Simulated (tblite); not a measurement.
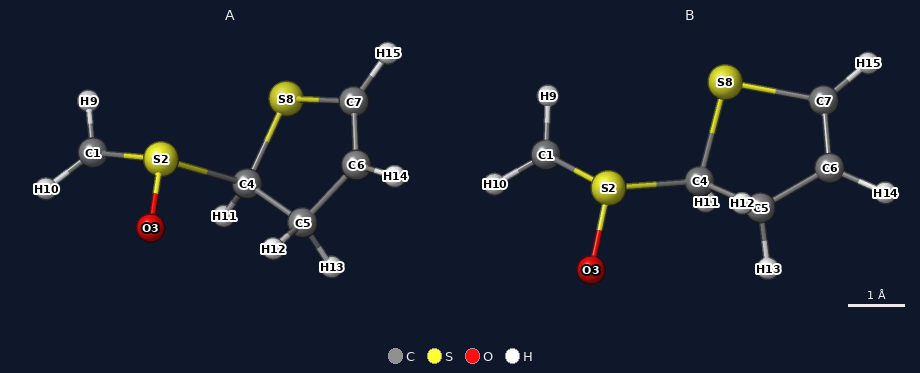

Two geometries of C₅H₇OS₂ (multiplicity 2), drawn at one scale. One is the start of a relaxation, the other its converged end. A ball-and-stick model, seen at a tilt.

The calculation used GFN2-xTB geometry optimisation, gas phase (tblite). 

Question: Which of the two is the end point?

Answer: Structure A is the relaxed one. The largest move after the best rigid fit is that of H14, 1.10 Å. Largest moves by element: H 1.10 Å, O 1.06 Å, S 1.06 Å, C 0.48 Å. Near-neighbour distances that change, for instance: S2–C4 1.772 → 2.010 Å, S2–O3 1.535 → 1.464 Å, C4–S8 1.849 → 1.784 Å, C7–S8 1.814 → 1.754 Å. Bond angles that change, for instance: C5–C4–S8 97.2° → 109.2°, S2–C4–C5 115.8° → 105.3°, C1–S2–C4 109.2° → 99.5°. Over 123 geometry steps the energy falls by 23.3 kcal/mol. Cost: 0.78 s on 1 thread of Arm Neoverse V2, with other jobs on the host.
